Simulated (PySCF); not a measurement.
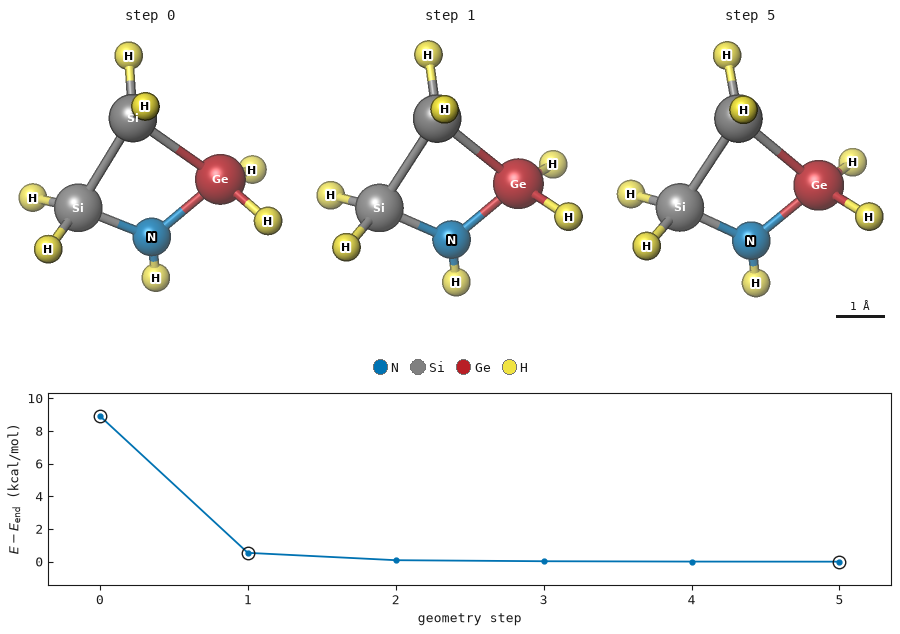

Frames of a relaxation of GeSi₂NH₇, marked on the history of the run. Style: ball-and-stick. Shown at a tilt.

The start comes from GFN2-xTB. Its atoms were then displaced at random by about 0.01 Å.

The calculation used PySCF, PBE0-D3(BJ)/def2-SVP geometry optimisation, gas phase. 

Q: Describe the path.

A: After 5 geometry steps the energy has fallen by 8.92 kcal/mol. The atom that moves furthest after the best rigid fit is an H atom (0.15 Å). By element the largest moves are H 0.15 Å, Ge 0.14 Å, Si 0.12 Å, N 0.08 Å. Some distances before and after: Ge–N 1.915 → 1.863 Å, H–Si 1.442 → 1.494 Å, Ge–H 1.503 → 1.546 Å, H–Si 1.461 → 1.500 Å. Among the angles between lasting bonds that change: Si–Ge–H 127.3° → 118.7°, N–Ge–H 103.6° → 112.0°, Ge–Si–H 109.3° → 115.4°. From step 0 to 1: an H atom moves most (0.17 Å), energy −8.37 kcal/mol. From step 1 to 5: an H atom moves most (0.06 Å), energy −0.54 kcal/mol.

| step | E − E(0), kcal/mol |
| --- | --- |
| 0 | 0.00 |
| 1 | -8.37 |
| 2 | -8.83 |
| 3 | -8.89 |
| 4 | -8.91 |
| 5 | -8.92 |

Run time: the PBE0-D3(BJ)/def2-SVP geometry optimisation behind this (11 atoms in its input) needed 39 s of wall time on one thread of Arm Neoverse V1, with a peak memory of 0.5 GiB. The host was shared with other jobs.
